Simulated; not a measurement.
```xyz
8
charge 0, multiplicity 1
C    -0.0470    1.8385   -0.4975
C    -0.0774    0.6539   -0.2686
N    -0.2261   -0.6322    0.0723
Al   -1.6184   -0.9283    1.2465
H     0.0097    2.8759   -0.7202
H     0.2672   -3.8095    0.6759
H     0.4374   -1.2664   -0.3511
H    -0.1928   -3.8988    0.0941
```

What structure does this define?

Formula C2H4AlN. Judged by distances it falls into 2 fragments: C2H2AlN, H2. This geometry has Cs symmetry. Coordination: 2 C linear; 1 N trigonal planar.

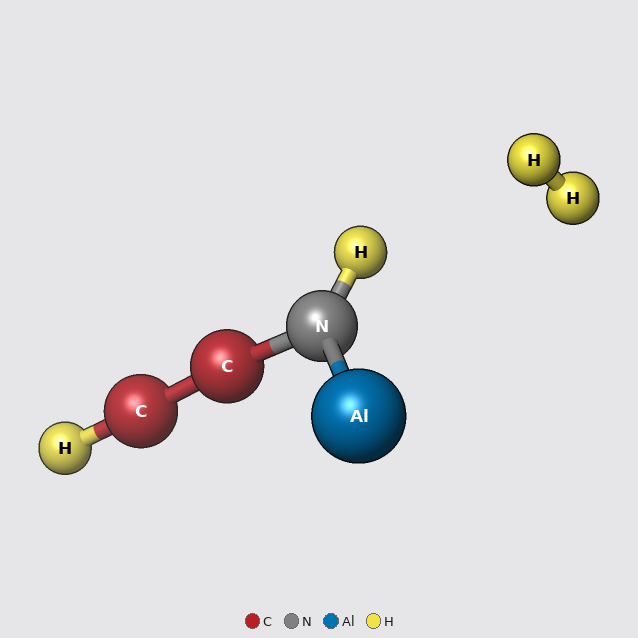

(Drawn from a calculation with the program.)

Timing: a run of the wB97M-V/def2-TZVPP calculation behind this (8 atoms in its input) needed 9.5 s on 2 threads of Intel Xeon Platinum 8259CL. The host was shared with other jobs. The program was a development build.
